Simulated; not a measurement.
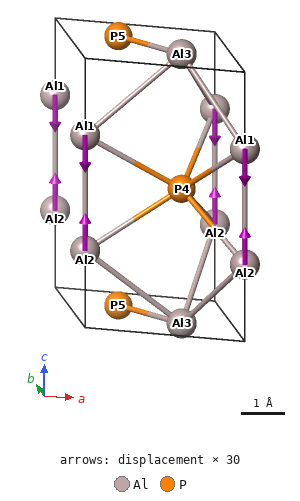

This is a relaxation of a crystal of Al3P2 (a generated structure, set up in P-6m2). The starting structure is drawn; purple arrows show the displacements (the part carried along by the change of the cell is left out), magnified 30 times.

The picture is a ball-and-stick view of the cell of the calculation, seen slightly off an axis.

Computed with DFT PBE, scalar-relativistic, plane waves, PAW. (plane-wave cutoff 420 eV; k-point mesh 12 × 12 × 6; occupations gaussian; smearing width 0.1 eV; no spin polarisation; cell and atoms relaxed; force threshold 0.01 eV/Å; at most 80 steps)

### Which element moves most?

Aluminium: up to 0.030 Å, against 0.000 Å for phosphorus.

### Describe the change and its energy.

The largest moves relative to the cell, 0.030 Å, are those of Al1 and Al2. Al1 goes along −c. P stays in place. The volume changes by +1.2 %, with a = b 3.994 → 3.968 Å (−0.6 %), c 6.528 → 6.694 Å (+2.5 %). Near-neighbour distances that change, for instance: Al1–Al3 2.967 → 3.005 Å, Al3–P5 2.306 → 2.291 Å, Al1–P4 2.696 → 2.686 Å, Al1–Al2 2.793 → 2.803 Å. The space group stays P-6m2 (No. 187). The energy falls by 3.4 meV per cell of the calculation in 3 accepted moves (7 points after the start). Largest force component: 0.0058 eV/Å at the start, 0.00016 eV/Å at the end. Pressure: 0.03 GPa at the start and 0.01 GPa at the end. The line search rejected the trial steps at points 2, 3, 5 of the run, counted from 0. The SCF was repeated once at an unchanged geometry on a basis and grid sized afresh for the cell, which shifted the energy by 0.4 meV per cell of the calculation at most. The run took 90 s on 1 thread of Intel(R) Xeon(R) Platinum 8488C (Sapphire Rapids), with other jobs on the host, peak memory 0.45 GiB.
